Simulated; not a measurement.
**WS2/WSe2 (heterobilayer): converging the G0W0 gap**

Aim: see how the G0W0 gap of WS2/WSe2 (heterobilayer) on PBE moves with empty bands and screening cutoff, and what each rung costs.

Calculated with an electronic-structure code; G0W0 on PBE, plane waves, PAW.

## (1) The starting structure

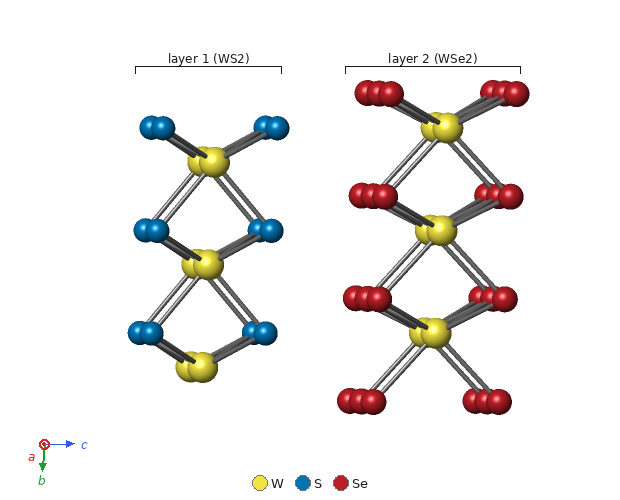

Start, viewed from the side, with the c axis across the page; tungsten yellow, sulfur blue, selenium red. 2×3×1 cells are drawn. Bonds to atoms that aren't drawn are left out. Some periodic images of atoms are drawn too.

The cell holds 6 atoms: 2 W, 2 S and 2 Se. Cell: a = 3.219 Å, b = 3.219 Å, c = 42.100 Å, α = 90.0°, β = 90.0°, γ = 120.0°. Regions: layer 1 (WS2), 3 atoms (1 W and 2 S); layer 2 (WSe2), 3 atoms (1 W and 2 Se). Vacuum lies along c.

Structure file:

```cif
data_structure
_symmetry_space_group_name_H-M 'P 1'
_symmetry_Int_Tables_number 1
_cell_length_a 3.2187
_cell_length_b 3.2187
_cell_length_c 42.1000
_cell_angle_alpha 90.000
_cell_angle_beta 90.000
_cell_angle_gamma 120.000
_cell_volume 377.72
loop_
_atom_site_label
_atom_site_type_symbol
_atom_site_fract_x
_atom_site_fract_y
_atom_site_fract_z
_atom_site_occupancy
W1 W 0.33333 0.66667 0.42460 1
S2 S 0.66667 0.33333 0.46146 1
S3 S 0.66667 0.33333 0.38767 1
W4 W 0.66667 0.33333 0.57172 1
Se5 Se 0.00000 0.00000 0.61233 1
Se6 Se 0.00000 0.00000 0.53115 1
```

The structure was relaxed with PBE-D3(BJ). The runs that relaxed it are not among those shown. Spin-orbit coupling is left out unless a step names it. The default PAW set here is soft_2. Its files were made with PBE. The Coulomb interaction is cut off across the vacuum.

## (2) 303 empty bands, screening to 50 eV

G0W0 replaces the xc potential by the self-energy, built once from these orbitals. Only a window of levels is corrected, while the sums run over the empty bands that the input names.

File input.yaml:

```yaml
crystal:
  lattice:
    - [3.2186971181, 0.0, 0.0]
    - [-1.6093485591, 2.7874734714, 0.0]
    - [0.0, 0.0, 42.1]
  atoms:
    - { symbol: W, position: [0.3333333333, 0.6666666667, 0.424600387] }
    - { symbol: S, position: [0.6666666667, 0.3333333333, 0.4614592014] }
    - { symbol: S, position: [0.6666666667, 0.3333333333, 0.3876700967] }
    - { symbol: W, position: [0.6666666667, 0.3333333333, 0.571715632] }
    - { symbol: Se, position: [0.0, 0.0, 0.6123299033] }
    - { symbol: Se, position: [0.0, 0.0, 0.5311489158] }
  periodic: [true, true, false]
kpoints:
  mp_grid: { grid: [9, 9, 1] }
hamiltonian:
  xc: pbe
scf:
  occupations: { method: fixed }
gw:
  n_empty_bands: 303
  ecut_chi: 50
  qp_bands: [v2, c2]
  qp_kpoints: band_edges
  screening: { model: contour_deformation }
```

Command:

```sh
$ dft run input.yaml --threads 3 --pin off --max-ram 92160MiB --backend cuda --events-out ev --progress --plain --runs-dir out --devices 1 --max-vram 13GiB  # rebuilt from the run's record
```

Numbers of over 12 decimals in the logs are rounded to 6 here.

The program printed:

```text
GPUs: using 1 of 1 available (devices: 1).
Engine: dft, x86_64-unknown-linux-gnu
Pseudopotentials: kind: paw
Pseudopotential: W, paw, valence charge 14, recommended cutoff 420 eV (normal), W.paw
Pseudopotential: S, paw, valence charge 6, recommended cutoff 420 eV (normal), S.paw
Pseudopotential: Se, paw, valence charge 16, recommended cutoff 420 eV (normal), Se.paw
Functional definition: PBE
  parameter kappa = 0.804
  parameter beta = 0.066725
  exchange = pbe_x(kappa = kappa, mu = beta*pi^2/3)
  correlation = pbe_c(beta = beta)
device memory: the entry about to start is reckoned to put 4.4 GiB on a device that reports 38.8 GiB free (of which the cap on the GPU budget leaves the run 13.0 GiB)
GPU FFT provider: cuFFT
GPU libraries: cuBLAS 13.8.2, cuFFT 12.4.0, cuSOLVER 12.3.4
Crystal: 6 atoms, lattice volume = 377.723 Å³
Basis set: ecut = 420 eV, 7497 PW (Γ)
Bands: 44, of which v1, the nominal top of the filled ones, is band 36 counted from 1 (35 counted from 0)
Symmetry: 6 space group operations
Space group: P3m1 (ITA 156), of the structure as read, at distance tolerance 7.2e-5 Å
k-points: 12 of 81 (time reversal used)
Non-local potential: W, projectors of the file, l = 0: 3, l = 1: 2, l = 2: 2, l = 3: 1
Non-local potential: S, projectors of the file, l = 0: 2, l = 1: 2, l = 2: 2
Non-local potential: Se, projectors of the file, l = 0: 2, l = 1: 2, l = 2: 3, l = 3: 1
PAW form: soft (Blöchl's): semilocal exchange-correlation on the pseudo side does not see the compensation charge
PAW one-centre angular grid: W, 590 points (default); XC on 64 Gauss nodes
PAW one-centre angular grid: S, 110 points (default); XC on 64 Gauss nodes
PAW one-centre angular grid: Se, 590 points (default); XC on 64 Gauss nodes
Initial density: superposition of atomic densities (neutral atoms: chi_scale 0, normalization atom), corrected by the library's trained network
Initial wavefunctions: pseudopotential atomic-orbital guess
GPU buffer pool allocated for 165888 grid points (all kernels)
GPU transforms: local potential and band sums: pruned to the plane-wave sphere, on 24×24×288
Functional: x = pbe(κ = 0.804, μ = 0.219515), c = pbe(β = 0.066725)
SCF iter   1: F=—  HF=-33515.912903 eV  |F-HF|=—  |Δ(HF+E_count)|=         —  Δρ=2.83e-3  dr2=5.27e-2  ethr=1.77e-3  ⟨swp⟩=7.2  Hψ=2400  notcnv=0  defer=69
preconditioner: auto → Resta (q_TF=auto, 2.070 Å⁻¹)  ε∞=2.8  [insulator: Δε(μ)=1.036 eV  Ē_g=8.580 eV  n_scr=26 (ndim 8)  ℏωp=11.5 eV  f_vac=0.691  ε∞_Penn≈2.8  vacuum switching on, ρ_ref=5.3e-3 e/Å³]
SCF iter   2: F=—  HF=-33515.926030 eV  |F-HF|=—  |Δ(HF+E_count)|=   1.31e-2  Δρ=1.94e-3  dr2=7.62e-2  ethr=7.32e-5  ⟨swp⟩=4.4  Hψ=1316  notcnv=0  defer=71
SCF iter   3: F=—  HF=-33515.922211 eV  |F-HF|=—  |Δ(HF+E_count)|=   3.82e-3  Δρ=1.13e-3  dr2=6.69e-3  ethr=7.32e-5  ⟨swp⟩=3.1  Hψ=770  notcnv=0  defer=72
SCF iter   4: F=—  HF=-33515.924510 eV  |F-HF|=—  |Δ(HF+E_count)|=   2.30e-3  Δρ=5.14e-4  dr2=2.84e-3  ethr=9.29e-6  ⟨swp⟩=4.0  Hψ=909  notcnv=0  defer=72
SCF iter   5: F=—  HF=-33515.924517 eV  |F-HF|=—  |Δ(HF+E_count)|=   6.76e-6  Δρ=1.14e-4  dr2=7.58e-5  ethr=3.94e-6  ⟨swp⟩=2.7  Hψ=763  notcnv=0  defer=72
SCF iter   6: F=—  HF=-33515.924543 eV  |F-HF|=—  |Δ(HF+E_count)|=   2.62e-5  Δρ=6.28e-5  dr2=2.99e-5  ethr=1.05e-7  ⟨swp⟩=3.2  Hψ=1106  notcnv=0  defer=72
SCF iter   7: F=—  HF=-33515.924546 eV  |F-HF|=—  |Δ(HF+E_count)|=   2.28e-6  Δρ=2.77e-5  dr2=7.74e-6  ethr=4.16e-8  ⟨swp⟩=3.3  Hψ=969  notcnv=0  defer=72
SCF iter   8: F=—  HF=-33515.924547 eV  |F-HF|=—  |Δ(HF+E_count)|=   1.24e-6  Δρ=1.06e-5  dr2=1.12e-6  ethr=1.07e-8  ⟨swp⟩=3.1  Hψ=858  notcnv=0  defer=72
SCF iter   9: F=—  HF=-33515.924547 eV  |F-HF|=—  |Δ(HF+E_count)|=   1.06e-8  Δρ=7.12e-6  dr2=3.30e-7  ethr=1.56e-9  ⟨swp⟩=3.7  Hψ=1087  notcnv=0  defer=72
SCF iter  10: F=-33515.924547 eV  HF=-33515.924547 eV  |F-HF|=5.89e-9  |Δ(HF+E_count)|=   7.29e-8  Δρ=2.19e-6  dr2=3.38e-8  ethr=1.39e-10  ⟨swp⟩=17.8  Hψ=2904  notcnv=0
SCF 1 converged in 10 iterations: F = -33515.924547 eV  dr2 = 3.38e-8
  greatest PAW one-centre occupation: 1.000 electrons in one spin orbital (limit 2), on the Se atom at site 5 (counted from 0), in its partial waves of l = 2
device memory: the entry about to start is reckoned to put 5.4 GiB (of the 5.5 GiB reckoned in all, the device holds 0.1 GiB already) on a device that reports 39.1 GiB free (of which the cap on the GPU budget leaves the run 12.9 GiB)
NSCF: frozen V_eff on 12 k-points
the band table was solved once the SCF had ended and its energy, with any forces and stress, was formed, with the checks that follow a solve (3067 applications of the Hamiltonian). They found nothing against the state; the energy, forces and stress were not computed again (output.eigenvalues in the input reference)
device memory: the entry about to start is reckoned to put 6.4 GiB on a device that reports 39.2 GiB free (of which the cap on the GPU budget leaves the run 13.0 GiB)
NSCF: frozen V_eff on 12 k-points
G₀W₀ screening: q 1/12
[... further progress lines ...]
device memory: the entry about to start is reckoned to put 1.4 GiB on a device that reports 22.1 GiB free (of which the cap on the GPU budget leaves the run 13.0 GiB)
NSCF: frozen V_eff on 1 k-points
SCF converged after 10 iterations
Free energy (F): -33515.924547 eV
Harris-Foulkes:  -33515.924547 eV  (|F-HF|=5.89e-9)
Internal energy: -33515.924547 eV  (E = F + TS)
E sigma→0 (E₀):  -33515.924547 eV
Fermi energy:    -5.049577 eV
--- Per-component energies (eV) ---
  E_band       = -2279.209489
  E_kinetic    = 1356.210064
  E_local      = -360890.339289  (includes V_loc(G=0)·N_el)
  E_nonlocal   = -1132.661432
  E_hartree    = 179531.272475
  E_xc         = -938.880710
  E_vxc        = -852.067407  (∫ρ·V_xc dr)
  E_paw        = -22148.551409  (= ΣΔE_a)
  E_vpaw       = 177.176305  (= ΣTr[D̂ρ^β])
  E_aug_tail   = -0.001318  (compensation charges beyond the density's cutoff)
  E_ewald      = 170707.027073
  E_smearing   = -0.000000  (= −TS)
  E_closure    = 0.000000  (closes the sum)
  Σ components = -33515.924547   (vs F -33515.924547, Δ=0.00e0)
--- Band table (eV; the first three rows and the last of 12) ---
  k-point 0: bands = [... 32 lower, -6.0510, -6.0510, -5.8586, -5.0496, -2.8997, -2.8997, -2.6969, -2.6969, ... 4 higher]
  k-point 1: bands = [... 32 lower, -6.3777, -6.1666, -5.8801, -5.3311, -3.0333, -2.9608, -2.8709, -2.5492, ... 4 higher]
  k-point 2: bands = [... 32 lower, -6.6624, -6.5375, -6.2760, -6.0108, -3.4472, -3.1577, -3.0286, -2.6433, ... 4 higher]
  k-point 11: bands = [... 32 lower, -7.8748, -7.6752, -5.6907, -5.0818, -4.0348, -3.1139, -2.5174, -2.3533, ... 4 higher]
--- G₀W₀: contour deformation, 7 samples at zero and on the imaginary axis and 2 off it, 81 q-points, 303 empty bands' worth ---
  eigenvalues of the whole cell's RPA ε∞ on this k-mesh (on a slab, of 1 + 4πα/V) = 1.2505, 5.1298, 5.1298; static W/v taken at q = 0 is 0.367721
  bands read: the sum over 339 bands ends inside a degenerate multiplet in 1 slot, whose members it reads at an even weight; the widest, k=0: bands 339 to 340 (counted from 1) at 1/2 each
  gw.qp_kpoints: band_edges: 9 of 12 stored k-points solved, in 1 pass; an edge of the gap read off the rows below is read off those points alone
    valence top: of the k-points left out ik 7 came nearest to being solved in a further pass, in band 36 (counted from 1, as in the quasiparticle table): it holds the edge there only if its correction is more favourable than any solved in that band by at least 0.655 eV; those differ by 0.198 eV
    conduction bottom: of the k-points left out ik 2 came nearest to being solved in a further pass, in band 37 (counted from 1, as in the quasiparticle table): it holds the edge there only if its correction is more favourable than any solved in that band by at least 0.469 eV; those differ by 0.204 eV
    ik  band        ε_KS         Σx   Σc(E_QP)       V_xc       Z   E_QP_lin       E_QP  E_QP is
     0    35     -5.8586   -18.1753     1.2111   -16.9425  0.7432    -5.8803    -5.8803  root
     0    36     -5.0496   -19.1007     0.8907   -18.3270  0.7514    -4.9327    -4.9324  root
     0    37     -2.8997   -13.6458    -3.7680   -18.2345  0.7474    -2.0610    -2.0790  root
     0    38     -2.8997   -13.6458    -3.7680   -18.2345  0.7474    -2.0610    -2.0790  root
     1    35     -5.8801   -18.4456     1.2474   -17.1926  0.7432    -5.8858    -5.8858  root
     1    36     -5.3311   -19.1164     1.0531   -18.1613  0.7501    -5.2333    -5.2331  root
     1    37     -3.0333   -13.3623    -3.6404   -17.7515  0.7439    -2.2689    -2.2845  root
     1    38     -2.9608   -13.7905    -3.7440   -18.3106  0.7481    -2.1686    -2.1848  root
     3    35     -6.4398   -18.4538     1.6150   -16.8054  0.7353    -6.4733    -6.4733  root
     3    36     -6.0307   -18.9817     1.8977   -17.0354  0.7521    -6.0793    -6.0793  root
     3    37     -3.2153   -15.2938    -3.8465   -19.9231  0.7372    -2.4149    -2.4324  root
     3    38     -3.2117   -13.8140    -3.6967   -18.1691  0.7463    -2.5423    -2.5534  root
     4    35     -6.2421   -17.9020     1.6754   -16.1130  0.7473    -6.3560    -6.3557  root
     4    36     -5.7897   -18.3843     1.8961   -16.4078  0.7587    -5.8703    -5.8701  root
     4    37     -3.0350   -16.3438    -4.1724   -21.3308  0.7308    -2.1995    -2.2205  root
     4    38     -2.6586   -15.1262    -4.2278   -20.0914  0.7273    -1.9008    -1.9211  root
     6    35     -6.5253   -18.9704     1.7863   -17.1461  0.7418    -6.5634    -6.5634  root
     6    36     -5.8897   -19.3235     1.5013   -17.8552  0.7440    -5.8567    -5.8567  root
     6    37     -3.6476   -13.4083    -3.3350   -17.3674  0.7543    -3.0152    -3.0235  root
     6    38     -3.3402   -13.9358    -3.5515   -18.1758  0.7484    -2.6404    -2.6519  root
     8    35     -6.2636   -18.5647     1.4023   -17.1573  0.7460    -6.2687    -6.2687  root
     8    36     -5.5483   -18.0639     1.3604   -16.6621  0.7536    -5.5897    -5.5897  root
     8    37     -3.1034   -16.3150    -3.9732   -21.0787  0.7320    -2.2937    -2.3130  root
     8    38     -2.5179   -15.7127    -4.1293   -20.5766  0.7291    -1.7653    -1.7833  root
[...]
10    35     -6.0690   -18.8336     1.0163   -17.8840  0.7447    -6.0025    -6.0023  root
    10    36     -5.4025   -18.3051     0.9974   -17.3354  0.7488    -5.3749    -5.3748  root
    10    37     -3.4903   -15.8665    -3.5172   -20.1310  0.7409    -2.7284    -2.7429  root
    10    38     -2.8627   -15.1430    -3.6290   -19.4563  0.7442    -2.1658    -2.1785  root
    11    35     -5.6907   -18.8602     0.6683   -18.2948  0.7482    -5.5879    -5.5877  root
    11    36     -5.0818   -18.3627     0.7364   -17.6795  0.7502    -5.0286    -5.0286  root
    11    37     -4.0348   -15.7805    -3.1881   -19.7042  0.7488    -3.2878    -3.2992  root
    11    38     -3.1139   -15.7521    -3.4999   -19.9700  0.7462    -2.3840    -2.3958  root
```

Elapsed: 81 s, on 1 × NVIDIA H100 80GB HBM3 (shared by 6 runs) with 3 threads of AMD EPYC 7R13 (Zen 3), shared host; peak memory 2 GiB.

This step gave:

```
bands summed                                 : 339
plane waves in the screening matrix          : 283
q-points in the mesh                         : 81
G0W0 gap on the mesh                         : 1.633 eV
k of the valence top                         : 0, 0, 0
k of the conduction bottom                   : 0.3333, 0.3333, 0
starting gap on the mesh                     : 1.015 eV
Z at the valence top                         : 0.7514
Z at the conduction bottom                   : 0.7488
least direct G0W0 gap on the computed points : 1.729 eV
```

The gap on the mesh goes from 1.01 eV to 1.63 eV, a correction of +0.62 eV. Between the two edge states, bare exchange in place of the xc potential would open the gap by 4.70 eV, and correlation takes back 4.08 eV.

## (3) 732 empty bands, screening to 90 eV

Bands and screening cutoff are moved together, since each hides the error of the other.

Edit input.yaml of step 2 so:

```diff
@@ -19,5 +19,6 @@
   occupations: { method: fixed }
+  convergence: { dr2_threshold: 1.0e-10 }
 gw:
-  n_empty_bands: 303
-  ecut_chi: 50
+  n_empty_bands: 732
+  ecut_chi: 90.0
   qp_bands: [v2, c2]
```

The program printed:

```text
GPUs: using 1 of 1 available (devices: 1).
[...]
GPU FFT provider: cuFFT
GPU libraries: cuBLAS 13.8.2, cuFFT 12.4.0, cuSOLVER 12.3.4
Crystal: 6 atoms, lattice volume = 377.723 Å³
Basis set: ecut = 420 eV, 7497 PW (Γ)
Bands: 44, of which v1, the nominal top of the filled ones, is band 36 counted from 1 (35 counted from 0)
[... 1 set-up line as in the run before ...]
[...]
k-points: 12 of 81 (time reversal used)
[...]
GPU buffer pool allocated for 165888 grid points (all kernels)
[...]
SCF iter   1: F=—  HF=-33515.912903 eV  |F-HF|=—  |Δ(HF+E_count)|=         —  Δρ=2.83e-3  dr2=5.27e-2  ethr=1.77e-3  ⟨swp⟩=7.2  Hψ=2400  notcnv=0  defer=69
[...]
SCF iter  14: F=-33515.924547 eV  HF=-33515.924547 eV  |F-HF|=3.49e-10  |Δ(HF+E_count)|=  8.73e-11  Δρ=7.31e-8  dr2=4.44e-11  ethr=1.00e-12  ⟨swp⟩=17.8  Hψ=2766  notcnv=0
SCF 1 converged in 14 iterations: F = -33515.924547 eV  dr2 = 4.44e-11
[...]
NSCF: frozen V_eff on 12 k-points
[...]
G₀W₀ screening: q 1/12
[... further progress lines ...]
[...]
SCF converged after 14 iterations
Free energy (F): -33515.924547 eV
[...]
Internal energy: -33515.924547 eV  (E = F + TS)
E sigma→0 (E₀):  -33515.924547 eV
Fermi energy:    -5.049129 eV
[...]
--- Band table (eV; the first three rows and the last of 12) ---
  k-point 0: bands = [... 32 lower, -6.0505, -6.0505, -5.8582, -5.0491, -2.8992, -2.8992, -2.6964, -2.6964, ... 4 higher]
  k-point 1: bands = [... 32 lower, -6.3773, -6.1662, -5.8797, -5.3307, -3.0329, -2.9604, -2.8705, -2.5487, ... 4 higher]
  k-point 2: bands = [... 32 lower, -6.6619, -6.5370, -6.2756, -6.0103, -3.4467, -3.1573, -3.0281, -2.6429, ... 4 higher]
  k-point 11: bands = [... 32 lower, -7.8743, -7.6748, -5.6903, -5.0813, -4.0344, -3.1134, -2.5170, -2.3529, ... 4 higher]
[...]
0    35     -5.8582   -18.1753     0.9508   -16.9425  0.7379    -6.1418    -6.1402  root
     0    36     -5.0491   -19.1007     0.5755   -18.3270  0.7451    -5.2479    -5.2473  root
     0    37     -2.8992   -13.6458    -4.0549   -18.2345  0.7418    -2.3584    -2.3655  root
     0    38     -2.8992   -13.6458    -4.0549   -18.2345  0.7418    -2.3584    -2.3655  root
     1    35     -5.8797   -18.4456     0.9795   -17.1925  0.7378    -6.1549    -6.1532  root
     1    36     -5.3307   -19.1164     0.7435   -18.1612  0.7441    -5.5431    -5.5423  root
     1    37     -3.0329   -13.3622    -3.9161   -17.7514  0.7380    -2.5543    -2.5599  root
     1    38     -2.9604   -13.7905    -4.0288   -18.3106  0.7422    -2.4633    -2.4691  root
[...]
11    35     -5.6903   -18.8602     0.3837   -18.2948  0.7427    -5.8725    -5.8720  root
    11    36     -5.0813   -18.3627     0.4559   -17.6795  0.7453    -5.3094    -5.3086  root
    11    37     -4.0344   -15.7805    -3.4850   -19.7042  0.7421    -3.5921    -3.5957  root
    11    38     -3.1134   -15.7520    -3.8047   -19.9700  0.7395    -2.6966    -2.7001  root
```

Run time: 3 min. Hardware: 1 × NVIDIA H100 80GB HBM3 (shared by 6 runs) with 3 threads; peak memory 3.7 GiB.

Numbers from this step:

| Property | Result |
| --- | --- |
| bands summed | 768 |
| plane waves in the screening matrix | 791 |
| q-points in the mesh | 81 |
| G0W0 gap on the mesh | 1.652 eV |
| k of the valence top | 0, 0, 0 |
| k of the conduction bottom | 0.3333, 0.3333, 0 |
| starting gap on the mesh | 1.015 eV |
| Z at the valence top | 0.7451 |
| Z at the conduction bottom | 0.7421 |
| least direct G0W0 gap on the computed points | 1.713 eV |

Against the run with 9×9×1 mesh, 303 empty bands, screening to 50 eV, the gap moves by +0.018 eV.

## (4) The runs together

Times are wall times on 1 × NVIDIA H100 80GB HBM3 (shared by 6 runs) with 3 threads of AMD EPYC 7R13 (Zen 3), shared host, good to a factor of about two.

```
 mesh        files            frequency  bands summed  cutoff (eV)  start (eV)  G0W0 (eV)   time  host memory (GiB)
9×9×1  default PAW  contour deformation           339           50       1.015      1.633   81 s                2.0
9×9×1  default PAW  contour deformation           768           90       1.015      1.652  3 min                3.7
```

The parts of the quasiparticle energy at the two band edges (eV; QP = start + Σx + Σc − Vxc):

```
      run               edge  start      Σx     Σc     Vxc     Z     QP
339 bands        valence top  -5.05  -19.10   0.89  -18.33  0.75  -4.93
339 bands  conduction bottom  -4.03  -15.78  -3.19  -19.70  0.75  -3.30
768 bands        valence top  -5.05  -19.10   0.58  -18.33  0.75  -5.25
768 bands  conduction bottom  -4.03  -15.78  -3.48  -19.70  0.74  -3.60
```

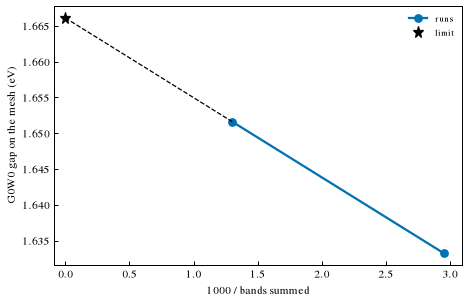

The gap against one over the number of bands; the dashed line carries the two highest rungs to the limit.

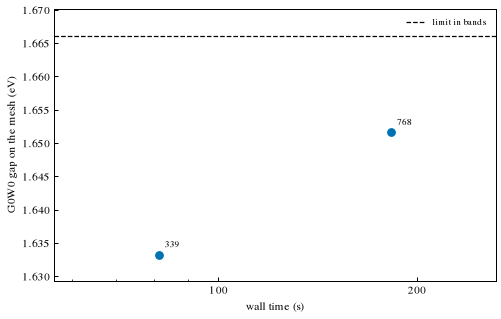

Result against wall time.

## (5) Outcome

| Item | Value |
| --- | --- |
| 339 bands, 50 eV | 1.633 eV |
| 768 bands, 90 eV | 1.652 eV |
| estimated limit in bands and cutoff | 1.67 eV |
| mesh and start | 9×9×1, PBE |

What this shows: A line in one over the bands through the two rungs gives 1.67 eV, +0.01 eV from the top rung; with two points alone it is an unchecked estimate. The rungs stand 0.03 eV (339 bands) and 0.01 eV (768 bands) from it. From 339 to 768 bands the gap moves by +0.02 eV while the time grows 2.3-fold. Σc changes by −0.32 eV at the valence top and −0.30 eV at the conduction bottom, so the levels themselves move more than the gap between them. The mesh in the plane is coarse for a sheet; gap and any exciton binding can still move on denser ones. The many-body steps are scalar-relativistic: spin-orbit coupling is not in them.

[Paths, hosts, dates, memory and timing lines, banners, echoed tables and standing remarks are left out of the program output.]

[Logs are printed without paths, hosts, clocks, repeated set-up lines and the standing remarks that a program may print on its own settings, such as how far it seeks lower states.]

[Runs of the session that timed out or met a known fault of the program may be left out.]

[Cells called generated may have been cut or substituted from an entry of the Crystallography Open Database or the Materials Project.]

[Hosts, paths, dates, database ids (printed as entryN), source tags and the programs' standing remarks are cut or masked in the printed files.]
